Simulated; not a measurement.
Run report: CH9OSbSi2, nudged elastic band

- system: CH9OSbSi2, SMILES [OH][Sb]([SiH3])[CH2][SiH3]
- method: RKS PBE0/def2-SVP

It belongs to a series of runs on one base structure; here: band between the two ends. Figures and captions count atoms from 1; the log counts them from 0 in places.

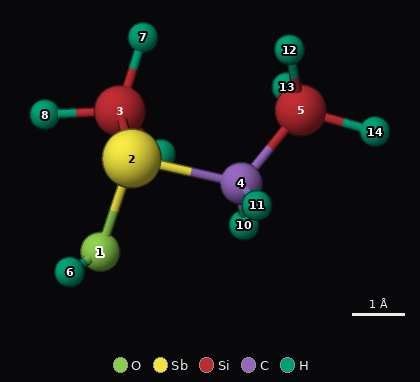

Fig. 1: The input geometry (ball-and-stick view, seen at a tilt; atoms are numbered from 1 in the order of the input). Sticks mark near contacts. Bond lengths as drawn: C–H 1.10 Å, C–Sb 2.18 Å, C–Si 1.88 Å, H–O 0.96 Å, H–Si 1.49 to 1.50 Å, O–Sb 2.02 Å and Sb–Si 2.59 Å.

## Input file
```yaml
crystal:
  periodic: [false, false, false]
  atoms:
    - { symbol: O, position_ang: [-2.263377, 1.499936, 0.493114] }
    - { symbol: Sb, position_ang: [-1.330264, -0.218309, 0.982785] }
    - { symbol: Si, position_ang: [0.766684, 1.153228, 1.645858] }
    - { symbol: C, position_ang: [-0.6757, -0.62776, -1.056156] }
    - { symbol: Si, position_ang: [0.977849, -1.495214, -1.247487] }
    - { symbol: H, position_ang: [-3.181842, 1.451959, 0.783162] }
    - { symbol: H, position_ang: [1.902183, 0.266922, 2.051256] }
    - { symbol: H, position_ang: [0.387843, 2.002627, 2.816248] }
    - { symbol: H, position_ang: [1.198536, 2.028875, 0.514566] }
    - { symbol: H, position_ang: [-0.657235, 0.357936, -1.549301] }
    - { symbol: H, position_ang: [-1.472258, -1.226596, -1.526824] }
    - { symbol: H, position_ang: [1.019452, -2.736862, -0.410874] }
    - { symbol: H, position_ang: [2.088048, -0.599934, -0.797627] }
    - { symbol: H, position_ang: [1.22728, -1.886209, -2.669917] }
basis:
  gaussian: { orbitals: def2-SVP }
hamiltonian:
  xc: pbe0
neb:
  order_check: false
  images: 7
  f_tol: 0.05
  max_iterations: 51
  initial_path: idpp
  final_atoms:
    - { symbol: O, position_ang: [-2.28019455, 1.47673398, 0.5019226] }
    - { symbol: Sb, position_ang: [-1.25515249, -0.15721525, 1.08886993] }
    - { symbol: Si, position_ang: [0.83192056, 1.33118382, 1.46956167] }
    - { symbol: C, position_ang: [-0.72227517, -0.75073388, -0.94020506] }
    - { symbol: Si, position_ang: [0.94854848, -1.57832827, -1.16039712] }
    - { symbol: H, position_ang: [-3.18052829, 1.42162175, 0.84353945] }
    - { symbol: H, position_ang: [2.02558231, 0.52094015, 1.86707703] }
    - { symbol: H, position_ang: [0.50505773, 2.27071423, 2.58550199] }
    - { symbol: H, position_ang: [1.14990072, 2.11362807, 0.23675854] }
    - { symbol: H, position_ang: [-0.77536959, 0.17941886, -1.529603] }
    - { symbol: H, position_ang: [-1.52317394, -1.42135554, -1.29145474] }
    - { symbol: H, position_ang: [1.11291048, -2.11295572, -2.54809021] }
    - { symbol: H, position_ang: [1.09992374, -2.72002815, -0.20272438] }
    - { symbol: H, position_ang: [2.050049, -0.60302505, -0.8919537] }
```

Launch command:
```bash
dft run input.yaml --threads 2 --pin off --max-ram 3072MiB --backend cpu --events-out ev --progress --plain --runs-dir out
```

## Log
```
Engine: dft, aarch64-unknown-linux-gnu
Functional definition: PBE0
  parameter a = 0.25
  parameter kappa = 0.804
  parameter beta = 0.06672455060314922
  exchange = (1 - a)*pbe_x(kappa = kappa, mu = beta*pi^2/3) + a*exact_x
  correlation = pbe_c(beta = beta)
1516 factors; integrals over basis functions are off by at most 3.4e-4 eV
mean field evaluation 1: about -25497.3055 eV, gradient 6.3e1 eV
mean field evaluation 2: about -25471.4120 eV, gradient 1.2e2 eV
mean field evaluation 4: about -25505.6608 eV, gradient 1.0e1 eV
mean field evaluation 8: about -25505.9409 eV, gradient 4.1e-1 eV
mean field evaluation 16: about -25505.9415 eV, gradient 5.4e-5 eV
mean field -25505.94148972 eV, -937.3260611993 hartree, gradient 5.4e-5 eV, S^2 0.000000; 0 other end points of the search recorded, 0 dependent functions left out
the calculation of the forces begins
reference -25505.94152231 eV, -937.3260623969 hartree; 37, 37 occupied and 98, 98 virtual orbitals, 1516 factors
1516 factors; integrals over basis functions are off by at most 4.8e-4 eV
mean field evaluation 32: about -25505.9415 eV, gradient 5.4e-5 eV
mean field -25505.94153158 eV, -937.3260627376 hartree, gradient 5.5e-5 eV, S^2 0.000000; 0 other end points of the search recorded, 0 dependent functions left out
[... from here on the field's lines of each further geometry are left out, up to the last ...]
NEB iter   1: max|band force component| = 1.107e0 eV/Å  barrier→ = 0.2069 eV  barrier← = 0.2069 eV  Δτ_max = 0.1580 Å  (243 SCF iters)
NEB iter   2: max|band force component| = 3.466e-1 eV/Å  barrier→ = 0.0855 eV  barrier← = 0.0856 eV  CI = image 4  Δτ_max = 0.1017 Å  (216 SCF iters)
NEB iter   3: max|band force component| = 1.620e-1 eV/Å  barrier→ = 0.0694 eV  barrier← = 0.0695 eV  CI = image 4  Δτ_max = 0.0715 Å  (213 SCF iters)
NEB iter   4: max|band force component| = 1.150e-1 eV/Å  barrier→ = 0.0664 eV  barrier← = 0.0665 eV  CI = image 4  Δτ_max = 0.0203 Å  (219 SCF iters)
the calculation of the forces begins
reference -25505.93321885 eV, -937.3257572502 hartree; 37, 37 occupied and 98, 98 virtual orbitals, 1516 factors
1516 factors; integrals over basis functions are off by at most 3.4e-4 eV
mean field -25505.87640656 eV, -937.3236694373 hartree, gradient 6.5e-6 eV, S^2 0.000000; 1 other end points of the search recorded, 0 dependent functions left out
the calculation of the forces begins
reference -25505.87643923 eV, -937.3236706378 hartree; 37, 37 occupied and 98, 98 virtual orbitals, 1516 factors
NEB iter   5: max|band force component| = 4.712e-2 eV/Å  barrier→ = 0.0651 eV  barrier← = 0.0651 eV  CI = image 4  Δτ_max = 0.0000 Å  (382 SCF iters)
```

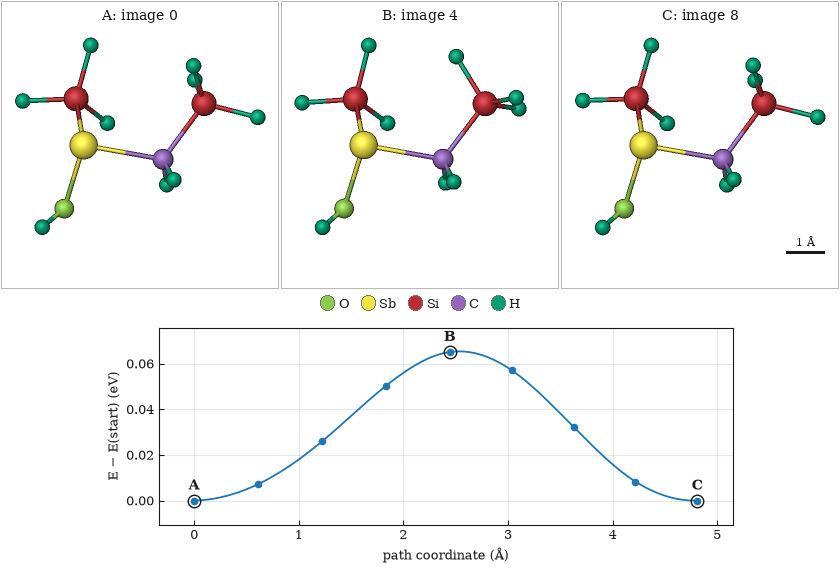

Fig. 2: Images of the last band (counted from 0; ball-and-stick, seen at a tilt) above the energy along the path; the line is a cubic interpolation that uses the forces. The highest image is number 4, 0.065 eV above the start and 0.065 eV above the end (the climbing image); start and end have the same energy. The path is 4.81 Å long. The band converged in 5 iterations.

```
Total energy: -25505.87643923 eV, -937.3236706378 hartree
Atom 0 at    -2.302404     1.433492     0.518528 Å, force    -0.011560    -0.006272     0.011478 eV/Å
Atom 1 at    -1.094006    -0.001054     1.257515 Å, force     0.007689    -0.016735     0.002585 eV/Å
Atom 2 at     0.894411     1.651418     1.087207 Å, force     0.001024     0.004101     0.003869 eV/Å
Atom 3 at    -0.754909    -0.923307    -0.688484 Å, force    -0.015197     0.038972    -0.011094 eV/Å
Atom 4 at     0.904119    -1.776670    -0.962923 Å, force     0.033460    -0.026098    -0.002411 eV/Å
Atom 5 at    -3.148825     1.405318     0.980064 Å, force     0.003623    -0.001000     0.000358 eV/Å
Atom 6 at     2.184303     1.021575     1.507831 Å, force     0.001903     0.001102     0.000823 eV/Å
Atom 7 at     0.605485     2.795386     2.004588 Å, force    -0.002922     0.002838    -0.005188 eV/Å
Atom 8 at     1.028046     2.157926    -0.313322 Å, force     0.000664    -0.002499    -0.004554 eV/Å
Atom 9 at    -0.890131    -0.095502    -1.402924 Å, force     0.002801    -0.003483    -0.004198 eV/Å
Atom 10 at    -1.579579    -1.635923    -0.847306 Å, force     0.002718     0.001655    -0.002122 eV/Å
Atom 11 at     0.733399    -3.259669    -1.055413 Å, force    -0.013420     0.008649     0.003584 eV/Å
Atom 12 at     1.856075    -1.510409     0.164309 Å, force    -0.008864     0.006134     0.001668 eV/Å
Atom 13 at     1.551214    -1.291984    -2.220868 Å, force    -0.001919    -0.007364     0.005200 eV/Å
Dipole moment:    -0.230008    -0.203405     0.170240 e Å
this run last wrote the band of iteration 5 to [file]
```

## The last band as extended XYZ (Å, eV, eV/Å)
```
14
Properties=species:S:1:pos:R:3:forces:R:3 image=0 energy=-25505.94149
O    -2.2634    1.4999    0.4931   -0.0013   0.0055  -0.0025
Sb   -1.3303   -0.2183    0.9828    0.0082  -0.0035   0.0019
Si    0.7667    1.1532    1.6459   -0.0033  -0.0019   0.0017
C    -0.6757   -0.6278   -1.0562   -0.0052  -0.0022   0.0052
Si    0.9778   -1.4952   -1.2475    0.0024  -0.0024  -0.0047
H    -3.1818    1.4520    0.7832   -0.0057   0.0007  -0.0004
H     1.9022    0.2669    2.0513    0.0020  -0.0004  -0.0001
H     0.3878    2.0026    2.8162    0.0008  -0.0023  -0.0004
H     1.1985    2.0289    0.5146    0.0001   0.0020  -0.0010
H    -0.6572    0.3579   -1.5493    0.0029   0.0056  -0.0028
H    -1.4723   -1.2266   -1.5268   -0.0024  -0.0020  -0.0010
H     1.0195   -2.7369   -0.4109   -0.0002  -0.0001   0.0011
H     2.0880   -0.5999   -0.7976    0.0018   0.0013   0.0003
H     1.2273   -1.8862   -2.6699   -0.0001  -0.0003   0.0027
14
Properties=species:S:1:pos:R:3:forces:R:3 image=1 energy=-25505.93430
O    -2.2785    1.4652    0.5073   -0.0091  -0.0051   0.0024
Sb   -1.2689   -0.1861    1.0719    0.0045  -0.0125  -0.0027
Si    0.8030    1.3000    1.5367   -0.0026  -0.0024   0.0055
C    -0.6850   -0.6974   -0.9665    0.0024   0.0243   0.0093
Si    0.9512   -1.5863   -1.2030    0.0141  -0.0080  -0.0037
H    -3.1858    1.4047    0.8289    0.0033   0.0016  -0.0012
H     1.9849    0.4942    1.9744    0.0008  -0.0009   0.0050
H     0.4385    2.2410    2.6394   -0.0035   0.0004  -0.0020
H     1.1600    2.0815    0.3133    0.0020  -0.0044  -0.0007
H    -0.6758    0.2711   -1.4934    0.0023   0.0001  -0.0087
H    -1.5035   -1.3029   -1.3889   -0.0012   0.0035  -0.0039
H     0.9088   -2.9460   -0.5783   -0.0030   0.0084   0.0113
H     2.0627   -0.8192   -0.5586    0.0025   0.0065  -0.0109
H     1.2755   -1.7491   -2.6544   -0.0124  -0.0116   0.0003
14
Properties=species:S:1:pos:R:3:forces:R:3 image=2 energy=-25505.91557
O    -2.2952    1.4342    0.5180   -0.0070  -0.0067   0.0033
Sb   -1.2099   -0.1434    1.1493    0.0101  -0.0184  -0.0005
Si    0.8334    1.4313    1.4040   -0.0042   0.0004   0.0121
C    -0.6981   -0.7658   -0.8772    0.0108   0.0301  -0.0012
Si    0.9320   -1.6652   -1.1396    0.0036   0.0010   0.0035
H    -3.1804    1.3818    0.8973    0.0002  -0.0012   0.0011
H     2.0582    0.7040    1.8597    0.0015  -0.0021   0.0070
H     0.4846    2.4572    2.4337   -0.0062   0.0033  -0.0039
H     1.1167    2.1097    0.1016    0.0027  -0.0075   0.0001
H    -0.7125    0.1764   -1.4495    0.0061   0.0003  -0.0084
H    -1.5313   -1.3892   -1.2404    0.0029   0.0042  -0.0088
H     0.8135   -3.1031   -0.7451   -0.0104   0.0023   0.0203
H     2.0190   -1.0546   -0.3111    0.0057   0.0163  -0.0120
H     1.3572   -1.6027   -2.5719   -0.0158  -0.0220  -0.0127
14
Properties=species:S:1:pos:R:3:forces:R:3 image=3 energy=-25505.89124
O    -2.3052    1.4227    0.5253   -0.0019  -0.0073   0.0023
Sb   -1.1516   -0.0819    1.2111    0.0149  -0.0154   0.0065
Si    0.8637    1.5475    1.2519   -0.0020   0.0053   0.0124
C    -0.7215   -0.8391   -0.7872    0.0091   0.0234  -0.0142
Si    0.9178   -1.7287   -1.0585   -0.0124   0.0093   0.0169
H    -3.1676    1.3841    0.9551   -0.0032  -0.0040   0.0048
H     2.1252    0.8807    1.6995    0.0015  -0.0019   0.0059
H     0.5398    2.6398    2.2192   -0.0055   0.0072  -0.0048
H     1.0726    2.1328   -0.1088    0.0007  -0.0075   0.0014
H    -0.7842    0.0577   -1.4246    0.0063   0.0022  -0.0047
H    -1.5587   -1.5004   -1.0624    0.0061   0.0014  -0.0171
H     0.7510   -3.2061   -0.9058   -0.0154  -0.0112   0.0157
H     1.9466   -1.2892   -0.0628    0.0089   0.0182  -0.0060
H     1.4594   -1.4492   -2.4232   -0.0071  -0.0196  -0.0192
14
Properties=species:S:1:pos:R:3:forces:R:3 image=4 energy=-25505.87641
O    -2.3024    1.4335    0.5185   -0.0116  -0.0063   0.0115
Sb   -1.0940   -0.0011    1.2575    0.0077  -0.0167   0.0026
Si    0.8944    1.6514    1.0872    0.0010   0.0041   0.0039
C    -0.7549   -0.9233   -0.6885   -0.0152   0.0390  -0.0111
Si    0.9041   -1.7767   -0.9629    0.0335  -0.0261  -0.0024
H    -3.1488    1.4053    0.9801    0.0036  -0.0010   0.0004
H     2.1843    1.0216    1.5078    0.0019   0.0011   0.0008
H     0.6055    2.7954    2.0046   -0.0029   0.0028  -0.0052
H     1.0280    2.1579   -0.3133    0.0007  -0.0025  -0.0046
H    -0.8901   -0.0955   -1.4029    0.0028  -0.0035  -0.0042
H    -1.5796   -1.6359   -0.8473    0.0027   0.0017  -0.0021
H     0.7334   -3.2597   -1.0554   -0.0134   0.0086   0.0036
H     1.8561   -1.5104    0.1643   -0.0089   0.0061   0.0017
H     1.5512   -1.2920   -2.2209   -0.0019  -0.0074   0.0052
14
Properties=species:S:1:pos:R:3:forces:R:3 image=5 energy=-25505.88439
O    -2.3023    1.4465    0.5065   -0.0126  -0.0031   0.0142
Sb   -1.0414    0.0832    1.2910    0.0112  -0.0012  -0.0061
Si    0.9183    1.7345    0.9094   -0.0025   0.0041  -0.0012
C    -0.7833   -1.0001   -0.5826   -0.0328   0.0218  -0.0064
Si    0.8954   -1.8106   -0.8603    0.0471  -0.0313  -0.0095
H    -3.1304    1.4341    1.0010    0.0072   0.0001  -0.0021
H     2.2314    1.1335    1.3008    0.0022  -0.0008  -0.0052
H     0.6666    2.9280    1.7730    0.0029   0.0014  -0.0040
H     0.9781    2.1597   -0.5223   -0.0012   0.0010  -0.0064
H    -0.9951   -0.2570   -1.3679   -0.0013  -0.0069  -0.0005
H    -1.5831   -1.7565   -0.6150    0.0024  -0.0009   0.0050
H     0.7440   -3.2638   -1.1819   -0.0042   0.0151  -0.0100
H     1.7630   -1.7156    0.3598   -0.0203  -0.0077   0.0102
H     1.6259   -1.1453   -1.9826    0.0021   0.0085   0.0220
14
Properties=species:S:1:pos:R:3:forces:R:3 image=6 energy=-25505.90921
O    -2.3045    1.4532    0.4919   -0.0044   0.0006   0.0080
Sb   -0.9890    0.1696    1.3198    0.0041   0.0060  -0.0063
Si    0.9315    1.8027    0.7236   -0.0022   0.0029  -0.0053
C    -0.8004   -1.0659   -0.4653   -0.0273   0.0019  -0.0008
Si    0.8908   -1.8385   -0.7566    0.0367  -0.0192  -0.0080
H    -3.1104    1.4647    1.0217    0.0047   0.0000  -0.0008
H     2.2667    1.2323    1.0867    0.0016  -0.0046  -0.0091
H     0.7141    3.0478    1.5213    0.0072   0.0002  -0.0024
H     0.9152    2.1349   -0.7331   -0.0024   0.0039  -0.0059
H    -1.0833   -0.4103   -1.3045   -0.0035  -0.0080   0.0005
H    -1.5687   -1.8503   -0.3776    0.0008  -0.0025   0.0077
H     0.7642   -3.2251   -1.3042    0.0054   0.0156  -0.0162
H     1.6728   -1.9311    0.5201   -0.0210  -0.0130   0.0105
H     1.6881   -1.0134   -1.7152    0.0005   0.0161   0.0281
14
Properties=species:S:1:pos:R:3:forces:R:3 image=7 energy=-25505.93319
O    -2.3067    1.4521    0.4801    0.0002   0.0002   0.0022
Sb   -0.9354    0.2567    1.3489   -0.0017   0.0086  -0.0003
Si    0.9323    1.8579    0.5365   -0.0012   0.0015  -0.0040
C    -0.8033   -1.1156   -0.3389   -0.0126  -0.0088   0.0017
Si    0.8896   -1.8666   -0.6555    0.0186  -0.0074  -0.0037
H    -3.0872    1.4975    1.0449    0.0042  -0.0005  -0.0010
H     2.2910    1.3280    0.8736   -0.0002  -0.0053  -0.0068
H     0.7389    3.1567    1.2504    0.0070   0.0005  -0.0010
H     0.8382    2.0805   -0.9379   -0.0031   0.0033  -0.0031
H    -1.1456   -0.5374   -1.2126   -0.0023  -0.0049   0.0000
H    -1.5417   -1.9109   -0.1484   -0.0007  -0.0013   0.0041
H     0.7818   -3.1468   -1.4222    0.0062   0.0104  -0.0114
H     1.5883   -2.1667    0.6364   -0.0117  -0.0089   0.0053
H     1.7470   -0.9148   -1.4265   -0.0027   0.0126   0.0180
14
Properties=species:S:1:pos:R:3:forces:R:3 image=8 energy=-25505.94153
O    -2.2584    1.5410    0.3948    0.0014  -0.0028   0.0029
Sb   -1.0501    0.1930    1.2824    0.0004  -0.0006  -0.0003
Si    0.9722    1.7408    0.8021   -0.0038   0.0081   0.0031
C    -0.8163   -1.0210   -0.5133    0.0078  -0.0031   0.0021
Si    0.8459   -1.8622   -0.7463   -0.0036  -0.0016  -0.0045
H    -3.0862    1.5924    0.8873    0.0031   0.0004  -0.0015
H     2.2635    1.1122    1.2224   -0.0014  -0.0029   0.0006
H     0.7714    2.9883    1.6010    0.0027  -0.0006  -0.0018
H     1.0359    2.0847   -0.6507   -0.0006   0.0000  -0.0008
H    -1.0232   -0.3321   -1.3488   -0.0015   0.0000  -0.0019
H    -1.6193   -1.7755   -0.4887   -0.0055  -0.0001  -0.0021
H     0.8170   -2.8159   -1.8988    0.0012   0.0011   0.0028
H     1.2227   -2.6313    0.4825   -0.0001   0.0012   0.0009
H     1.9121   -0.8439   -0.9971    0.0000   0.0009   0.0006
```

## Summary

| quantity | value |
| --- | --- |
| outcome | converged |
| highest image above the start | 0.065 eV |
| highest image above the end | 0.065 eV |
| hardware | 2 threads of Arm Neoverse V1, 24 GiB of memory available, shared host |
| wall time | 4.5 min (CPU time 8.7 min) |
| peak memory | 0.41 GiB |

## Notes

Whether the highest image is a saddle point, and of what order, was not checked.
